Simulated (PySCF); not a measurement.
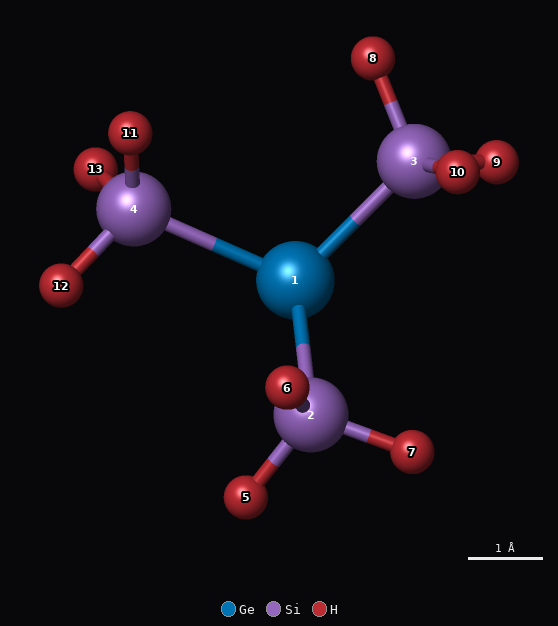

The input geometry (ball-and-stick view, seen at a tilt; atoms are numbered from 1 in the order of the input). Sticks mark near contacts.

# Geometry relaxation of GeSi₃H₉

GeSi₃H₉, multiplicity 2, computed with PBE0-D3(BJ)/def2-SVP geometry optimisation, gas phase (PySCF 2.14.0).

Input file:
```
{"job": {"xc": "PBE0", "basis": "def2-SVP", "d3": "d3bj", "grid": 2, "kind": "geom", "shake": 0.01}, "charge": 0, "multiplicity": 2}
Ge    -0.123929    -0.233067    -0.842113
Si    -2.060630    -0.727868     0.469154
Si     1.691845    -1.443893    -0.021065
Si     0.345840     2.121181    -0.647278
H     -3.273114    -0.118100    -0.087621
H     -1.952233    -0.257580     1.861297
H     -2.277514    -2.172971     0.525728
H      2.941637    -0.613469     0.043055
H      2.025445    -2.591592    -0.841129
H      1.482818    -1.971063     1.350236
H      1.191998     2.438364     0.490968
H     -0.913683     2.890193    -0.436423
H      0.931730     2.662493    -1.857405
```

The first line tells a small driver script what to run in PySCF; the rest is the geometry in Å.

Launched with:
```bash
OMP_NUM_THREADS=1 python <driver script> task.json out
```

What the program printed:
```
step   0  E = -2949.69533667  max force = 0.019102
step   1  E = -2949.70172356  max force = 0.003261
step   2  E = -2949.70195179  max force = 0.000948
step   3  E = -2949.70214626  max force = 0.001697
step   4  E = -2949.70224384  max force = 0.001758
step   5  E = -2949.70242686  max force = 0.001293
step   6  E = -2949.70254854  max force = 0.000584
step   7  E = -2949.70262311  max force = 0.000518
step   8  E = -2949.70266467  max force = 0.001134
step   9  E = -2949.70272959  max force = 0.001800
step  10  E = -2949.70283450  max force = 0.002391
step  11  E = -2949.70296742  max force = 0.002276
step  12  E = -2949.70309911  max force = 0.001063
step  13  E = -2949.70314080  max force = 0.000384
step  14  E = -2949.70315326  max force = 0.000190
optimisation converged
```

Trajectory as extended XYZ (Å, eV, eV/Å), 15 frames, from step=0 to step=14:
```
13
Properties=species:S:1:pos:R:3:forces:R:3 step=0 energy=-80265.29845
Ge   -0.1239   -0.2331   -0.8421   -0.4006   0.6236   0.2516
Si   -2.0606   -0.7279    0.4692    0.1997   0.0913  -0.2460
Si    1.6919   -1.4439   -0.0211    0.7619   0.2583   0.4759
Si    0.3458    2.1212   -0.6473   -0.9823  -0.3456  -0.0587
H    -3.2731   -0.1181   -0.0876   -0.3868   0.2769  -0.3031
H    -1.9522   -0.2576    1.8613    0.2224   0.2247   0.4095
H    -2.2775   -2.1730    0.5257   -0.0338  -0.6623  -0.0280
H     2.9416   -0.6135    0.0431   -0.1329   0.1060  -0.0643
H     2.0255   -2.5916   -0.8411    0.0959  -0.7291  -0.6071
H     1.4828   -1.9711    1.3502   -0.2331  -0.0136   0.2663
H     1.1920    2.4384    0.4910    0.6040   0.0056   0.6425
H    -0.9137    2.8902   -0.4364   -0.2104  -0.0647   0.0121
H     0.9317    2.6625   -1.8574    0.4960   0.2290  -0.7508
13
Properties=species:S:1:pos:R:3:forces:R:3 step=1 energy=-80265.47224
Ge   -0.1119   -0.1571   -0.7009   -0.0185  -0.0603   0.0033
Si   -2.0761   -0.7943    0.4810    0.0097   0.0595   0.0299
Si    1.7966   -1.4073    0.0019   -0.1677  -0.0072   0.0166
Si    0.2353    2.1918   -0.5752    0.1003  -0.0127  -0.0066
H    -3.2813   -0.1516   -0.1315    0.0306  -0.0165   0.0249
H    -1.9392   -0.3158    1.8978   -0.0615  -0.0469  -0.0346
H    -2.2573   -2.2784    0.4851    0.0159   0.0122  -0.0069
H     3.0014   -0.5279    0.0006    0.0637   0.0098   0.0157
H     2.0401   -2.5785   -0.8936    0.0008   0.0003   0.0000
H     1.5334   -1.9139    1.3893    0.0821   0.0076  -0.0392
H     1.1338    2.4842    0.5875   -0.0337   0.0446   0.0081
H    -1.0630    2.9092   -0.3965   -0.0129  -0.0006   0.0006
H     0.9066    2.6923   -1.8130   -0.0087   0.0102  -0.0119
13
Properties=species:S:1:pos:R:3:forces:R:3 step=2 energy=-80265.47845
Ge   -0.1121   -0.1550   -0.6870   -0.0077   0.0011   0.0426
Si   -2.0814   -0.7930    0.4873    0.0139   0.0205   0.0013
Si    1.7952   -1.4103    0.0036   -0.0488   0.0153  -0.0211
Si    0.2434    2.1977   -0.5752    0.0473  -0.0135  -0.0149
H    -3.2823   -0.1512   -0.1288    0.0008   0.0044  -0.0009
H    -1.9713   -0.3355    1.9102   -0.0263  -0.0163   0.0039
H    -2.2573   -2.2769    0.4739    0.0128  -0.0063  -0.0106
H     3.0106   -0.5399   -0.0128    0.0059  -0.0081   0.0011
H     2.0244   -2.5816   -0.8955   -0.0041  -0.0047  -0.0053
H     1.5668   -1.9196    1.3929    0.0356  -0.0025   0.0065
H     1.1274    2.5155    0.5915   -0.0182   0.0189   0.0033
H    -1.0599    2.9109   -0.4113   -0.0094  -0.0051  -0.0046
H     0.9150    2.6919   -1.8161   -0.0018  -0.0037  -0.0013
13
Properties=species:S:1:pos:R:3:forces:R:3 step=3 energy=-80265.48375
Ge   -0.1114   -0.1467   -0.6524    0.0090   0.0505   0.0873
Si   -2.0907   -0.7905    0.5004   -0.0059  -0.0277  -0.0266
Si    1.7954   -1.4141    0.0061    0.0521  -0.0082  -0.0399
Si    0.2554    2.2071   -0.5726   -0.0289   0.0009  -0.0237
H    -3.2827   -0.1445   -0.1265   -0.0083   0.0118  -0.0111
H    -2.0254   -0.3722    1.9363    0.0125   0.0089   0.0174
H    -2.2543   -2.2752    0.4475    0.0017  -0.0063  -0.0071
H     3.0228   -0.5597   -0.0487   -0.0221  -0.0006  -0.0145
H     1.9897   -2.5870   -0.9001   -0.0104  -0.0048   0.0007
H     1.6291   -1.9245    1.4026   -0.0163   0.0003   0.0189
H     1.1111    2.5681    0.6020    0.0036  -0.0088   0.0013
H    -1.0571    2.9128   -0.4450    0.0014  -0.0050  -0.0101
H     0.9365    2.6793   -1.8169    0.0116  -0.0110   0.0075
13
Properties=species:S:1:pos:R:3:forces:R:3 step=4 energy=-80265.48640
Ge   -0.1101   -0.1384   -0.6221    0.0153   0.0548   0.0904
Si   -2.0970   -0.7913    0.5099   -0.0125  -0.0396  -0.0350
Si    1.7981   -1.4160    0.0064    0.0717  -0.0153  -0.0421
Si    0.2605    2.2143   -0.5691   -0.0500   0.0044  -0.0236
H    -3.2816   -0.1377   -0.1237   -0.0069   0.0098  -0.0082
H    -2.0559   -0.3993    1.9539    0.0226   0.0132   0.0144
H    -2.2540   -2.2756    0.4274   -0.0055  -0.0025  -0.0018
H     3.0303   -0.5711   -0.0834   -0.0262   0.0000  -0.0165
H     1.9612   -2.5933   -0.9008   -0.0099  -0.0039   0.0056
H     1.6697   -1.9213    1.4090   -0.0287   0.0044   0.0162
H     1.0947    2.6010    0.6124    0.0086  -0.0144   0.0021
H    -1.0565    2.9172   -0.4756    0.0059  -0.0013  -0.0103
H     0.9590    2.6646   -1.8117    0.0155  -0.0097   0.0088
13
Properties=species:S:1:pos:R:3:forces:R:3 step=5 energy=-80265.49138
Ge   -0.1061   -0.1184   -0.5505    0.0188   0.0389   0.0665
Si   -2.1098   -0.7972    0.5296   -0.0140  -0.0413  -0.0418
Si    1.8062   -1.4187    0.0040    0.0610  -0.0179  -0.0365
Si    0.2672    2.2301   -0.5593   -0.0559   0.0045  -0.0160
H    -3.2774   -0.1204   -0.1124   -0.0032   0.0034   0.0010
H    -2.1098   -0.4622    1.9887    0.0283   0.0129   0.0057
H    -2.2579   -2.2779    0.3829   -0.0160   0.0033   0.0080
H     3.0424   -0.5948   -0.1747   -0.0174  -0.0007  -0.0127
H     1.8932   -2.6117   -0.8936   -0.0047  -0.0031   0.0120
H     1.7563   -1.9015    1.4199   -0.0304   0.0110   0.0087
H     1.0479    2.6688    0.6402    0.0076  -0.0135   0.0052
H    -1.0546    2.9298   -0.5545    0.0100   0.0064  -0.0076
H     1.0208    2.6268   -1.7877    0.0159  -0.0037   0.0075
13
Properties=species:S:1:pos:R:3:forces:R:3 step=6 energy=-80265.49469
Ge   -0.1020   -0.1028   -0.4943    0.0131   0.0128   0.0230
Si   -2.1180   -0.8054    0.5420   -0.0067  -0.0241  -0.0301
Si    1.8139   -1.4193   -0.0016    0.0224  -0.0087  -0.0198
Si    0.2682    2.2418   -0.5502   -0.0298   0.0006  -0.0027
H    -3.2732   -0.1047   -0.0974   -0.0010  -0.0013   0.0063
H    -2.1361   -0.5130    2.0104    0.0200   0.0070  -0.0005
H    -2.2672   -2.2806    0.3484   -0.0161   0.0044   0.0099
H     3.0473   -0.6143   -0.2606   -0.0032  -0.0032  -0.0065
H     1.8370   -2.6322   -0.8760   -0.0003  -0.0031   0.0114
H     1.8226   -1.8706    1.4258   -0.0142   0.0120   0.0029
H     0.9970    2.7173    0.6680   -0.0009  -0.0054   0.0062
H    -1.0513    2.9405   -0.6280    0.0070   0.0083  -0.0044
H     1.0803    2.5961   -1.7540    0.0097   0.0007   0.0043
13
Properties=species:S:1:pos:R:3:forces:R:3 step=7 energy=-80265.49672
Ge   -0.0981   -0.0925   -0.4561    0.0035  -0.0095  -0.0267
Si   -2.1223   -0.8135    0.5472    0.0021  -0.0022  -0.0046
Si    1.8204   -1.4193   -0.0090   -0.0117   0.0038   0.0026
Si    0.2656    2.2497   -0.5422    0.0020  -0.0019   0.0137
H    -3.2700   -0.0904   -0.0808    0.0002  -0.0026   0.0057
H    -2.1415   -0.5517    2.0216    0.0058  -0.0001  -0.0027
H    -2.2813   -2.2830    0.3223   -0.0084   0.0026   0.0050
H     3.0488   -0.6336   -0.3383    0.0064  -0.0046  -0.0025
H     1.7932   -2.6552   -0.8499    0.0000  -0.0030   0.0070
H     1.8748   -1.8314    1.4293    0.0048   0.0084  -0.0006
H     0.9419    2.7502    0.6964   -0.0087   0.0027   0.0045
H    -1.0475    2.9475   -0.6936    0.0013   0.0043  -0.0029
H     1.1342    2.5759   -1.7142    0.0026   0.0021   0.0013
13
Properties=species:S:1:pos:R:3:forces:R:3 step=8 energy=-80265.49785
Ge   -0.0951   -0.0884   -0.4395   -0.0046  -0.0188  -0.0583
Si   -2.1232   -0.8183    0.5474    0.0063   0.0098   0.0172
Si    1.8246   -1.4192   -0.0150   -0.0210   0.0091   0.0186
Si    0.2624    2.2534   -0.5363    0.0170   0.0000   0.0245
H    -3.2675   -0.0791   -0.0678    0.0010  -0.0013   0.0024
H    -2.1365   -0.5750    2.0252   -0.0036  -0.0040  -0.0027
H    -2.2936   -2.2834    0.3052   -0.0008   0.0003  -0.0007
H     3.0490   -0.6511   -0.3953    0.0078  -0.0036  -0.0021
H     1.7650   -2.6753   -0.8232   -0.0022  -0.0029   0.0034
H     1.9116   -1.7954    1.4316    0.0136   0.0049  -0.0017
H     0.8944    2.7680    0.7200   -0.0106   0.0054   0.0023
H    -1.0449    2.9483   -0.7400   -0.0025  -0.0005  -0.0031
H     1.1722    2.5683   -1.6798   -0.0004   0.0016   0.0003
13
Properties=species:S:1:pos:R:3:forces:R:3 step=9 energy=-80265.49962
Ge   -0.0905   -0.0855   -0.4266   -0.0155  -0.0247  -0.0926
Si   -2.1224   -0.8235    0.5451    0.0092   0.0195   0.0442
Si    1.8301   -1.4190   -0.0239   -0.0190   0.0115   0.0362
Si    0.2564    2.2567   -0.5265    0.0276   0.0057   0.0360
H    -3.2626   -0.0602   -0.0474    0.0019   0.0016  -0.0028
H    -2.1221   -0.6074    2.0273   -0.0141  -0.0075  -0.0016
H    -2.3125   -2.2817    0.2789    0.0092  -0.0024  -0.0086
H     3.0465   -0.6840   -0.4860    0.0051  -0.0014  -0.0033
H     1.7236   -2.7094   -0.7706   -0.0062  -0.0020  -0.0001
H     1.9710   -1.7302    1.4339    0.0194   0.0003  -0.0022
H     0.8111    2.7892    0.7588   -0.0093   0.0060  -0.0009
H    -1.0398    2.9436   -0.8115   -0.0059  -0.0069  -0.0043
H     1.2296    2.5642   -1.6188   -0.0023   0.0003   0.0000
13
Properties=species:S:1:pos:R:3:forces:R:3 step=10 energy=-80265.50247
Ge   -0.0839   -0.0856   -0.4247   -0.0316  -0.0261  -0.1229
Si   -2.1178   -0.8293    0.5380    0.0126   0.0248   0.0746
Si    1.8380   -1.4183   -0.0378   -0.0039   0.0118   0.0547
Si    0.2453    2.2593   -0.5101    0.0298   0.0138   0.0455
H    -3.2528   -0.0286   -0.0130    0.0027   0.0056  -0.0093
H    -2.0902   -0.6562    2.0258   -0.0252  -0.0098  -0.0003
H    -2.3418   -2.2753    0.2358    0.0210  -0.0053  -0.0185
H     3.0334   -0.7506   -0.6366   -0.0010   0.0020  -0.0057
H     1.6610   -2.7643   -0.6626   -0.0111  -0.0010  -0.0039
H     2.0724   -1.6079    1.4290    0.0203  -0.0045  -0.0028
H     0.6595    2.8115    0.8194   -0.0035   0.0025  -0.0045
H    -1.0236    2.9296   -0.9273   -0.0074  -0.0130  -0.0069
H     1.3187    2.5686   -1.5034   -0.0025  -0.0005   0.0000
13
Properties=species:S:1:pos:R:3:forces:R:3 step=11 energy=-80265.50609
Ge   -0.0794   -0.0927   -0.4560   -0.0451  -0.0165  -0.1171
Si   -2.1073   -0.8333    0.5250    0.0151   0.0194   0.0853
Si    1.8449   -1.4154   -0.0513    0.0184   0.0093   0.0575
Si    0.2301    2.2576   -0.4927    0.0179   0.0168   0.0382
H    -3.2397    0.0034    0.0245    0.0026   0.0080  -0.0132
H    -2.0394   -0.7003    2.0158   -0.0293  -0.0087   0.0013
H    -2.3698   -2.2661    0.1927    0.0269  -0.0065  -0.0245
H     3.0090   -0.8440   -0.7944   -0.0079   0.0031  -0.0078
H     1.6035   -2.8160   -0.5130   -0.0117  -0.0004  -0.0059
H     2.1794   -1.4505    1.4081    0.0115  -0.0061  -0.0013
H     0.4768    2.8091    0.8781    0.0066  -0.0044  -0.0042
H    -0.9935    2.9130   -1.0472   -0.0035  -0.0142  -0.0089
H     1.4038    2.5881   -1.3572   -0.0014   0.0003   0.0006
13
Properties=species:S:1:pos:R:3:forces:R:3 step=12 energy=-80265.50967
Ge   -0.0828   -0.1075   -0.5299   -0.0372   0.0062  -0.0513
Si   -2.0914   -0.8332    0.5081    0.0081   0.0035   0.0546
Si    1.8437   -1.4076   -0.0563    0.0314   0.0011   0.0277
Si    0.2168    2.2477   -0.4849   -0.0018   0.0108   0.0059
H    -3.2304    0.0135    0.0401    0.0011   0.0057  -0.0107
H    -1.9822   -0.7044    1.9968   -0.0185  -0.0036   0.0013
H    -2.3747   -2.2630    0.1791    0.0205  -0.0047  -0.0190
H     2.9982   -0.9071   -0.8633   -0.0116   0.0011  -0.0072
H     1.5822   -2.8373   -0.4041   -0.0058  -0.0014  -0.0028
H     2.2110   -1.3312    1.3937   -0.0037  -0.0017   0.0030
H     0.3702    2.7585    0.9148    0.0133  -0.0083   0.0007
H    -0.9780    2.9085   -1.0939    0.0023  -0.0082  -0.0055
H     1.4358    2.6160   -1.2675    0.0020  -0.0004   0.0034
13
Properties=species:S:1:pos:R:3:forces:R:3 step=13 energy=-80265.51081
Ge   -0.0905   -0.1131   -0.5676   -0.0164   0.0151   0.0034
Si   -2.0857   -0.8326    0.5041   -0.0010  -0.0068   0.0115
Si    1.8368   -1.4009   -0.0528    0.0197  -0.0052  -0.0028
Si    0.2172    2.2418   -0.4884   -0.0046   0.0037  -0.0111
H    -3.2330    0.0006    0.0314   -0.0006   0.0004  -0.0035
H    -1.9718   -0.6888    1.9908   -0.0044   0.0003   0.0000
H    -2.3569   -2.2678    0.1868    0.0080  -0.0016  -0.0062
H     3.0025   -0.8952   -0.8402   -0.0064  -0.0004  -0.0033
H     1.5902   -2.8326   -0.4044   -0.0007  -0.0007   0.0029
H     2.1757   -1.3200    1.4038   -0.0072   0.0024   0.0039
H     0.3970    2.7225    0.9187    0.0080  -0.0049   0.0024
H    -0.9866    2.9144   -1.0658    0.0028  -0.0002  -0.0002
H     1.4232    2.6246   -1.2839    0.0026  -0.0022   0.0028
13
Properties=species:S:1:pos:R:3:forces:R:3 step=14 energy=-80265.51115
Ge   -0.0947   -0.1091   -0.5597   -0.0083   0.0098   0.0076
Si   -2.0894   -0.8352    0.5083   -0.0002  -0.0064  -0.0046
Si    1.8340   -1.3985   -0.0508    0.0042  -0.0033  -0.0049
Si    0.2225    2.2444   -0.4904    0.0012  -0.0008  -0.0045
H    -3.2386   -0.0087    0.0280   -0.0012  -0.0021   0.0001
H    -1.9874   -0.6936    1.9960    0.0003   0.0013  -0.0004
H    -2.3468   -2.2716    0.1847    0.0020  -0.0003   0.0002
H     2.9990   -0.8838   -0.8331   -0.0010  -0.0010  -0.0006
H     1.5900   -2.8276   -0.4147    0.0011  -0.0003   0.0037
H     2.1682   -1.3291    1.4074   -0.0025   0.0029   0.0013
H     0.4245    2.7264    0.9133    0.0021  -0.0013   0.0008
H    -0.9846    2.9212   -1.0555    0.0016   0.0034   0.0015
H     1.4216    2.6181   -1.3007    0.0009  -0.0020  -0.0001
```

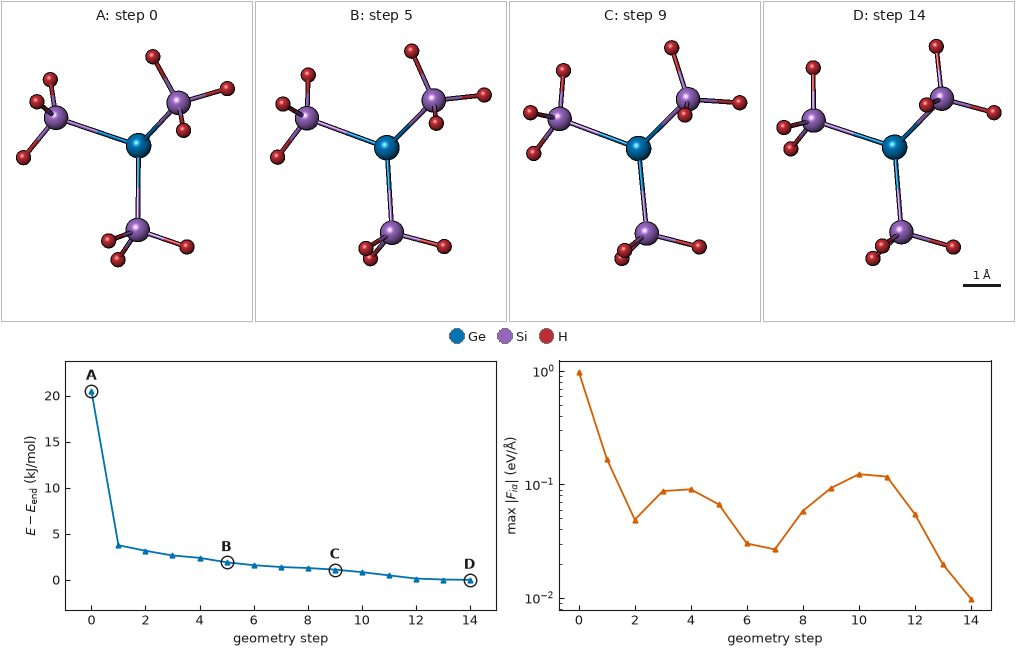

Frames of the relaxation (ball-and-stick view, seen at a tilt) above the curves, on which the letters mark them (steps are counted from 0).

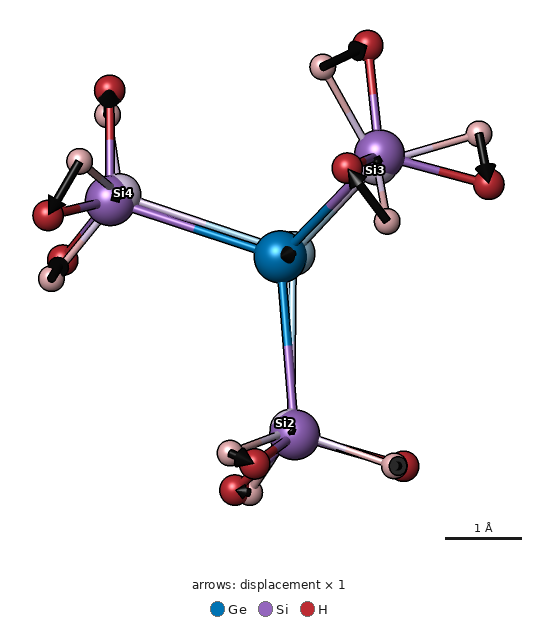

Start (faint) and end (solid) with the displacements as black arrows, at true length (ball-and-stick view, seen at a tilt). The two geometries are laid on each other by the best rigid fit. The largest move after the best rigid fit is that of H8, 0.98 Å. By element the largest moves are H 0.98 Å, Ge 0.28 Å, Si 0.15 Å. Among the contacts that change: Si3–H9 1.449 → 1.495 Å, Si4–H11 1.453 → 1.498 Å, Ge1–Si3 2.332 → 2.375 Å, Ge1–Si4 2.409 → 2.376 Å. Among the angles that change: Si2–Ge1–Si3 109.3° → 114.8°, Si2–Ge1–Si4 108.4° → 113.7°, H12–Si4–H13 105.5° → 109.2°. After 14 geometry steps the energy has fallen by 20.5 kJ/mol. The largest force component goes from 0.98 to 0.0098 eV/Å. (Atoms are counted from 1 in the order of the input.)

Summary:

```tsv
quantity	value
outcome	converged
total energy	−2949.703153 hartree
⟨S²⟩	0.754
dipole moment	0.08 D
point group	C1
hardware	1 CPU thread, shared host
wall time	4.4 min
peak memory	0.7 GiB
```

Hardware used: one thread of Arm Neoverse V1. The machine was shared with other jobs.
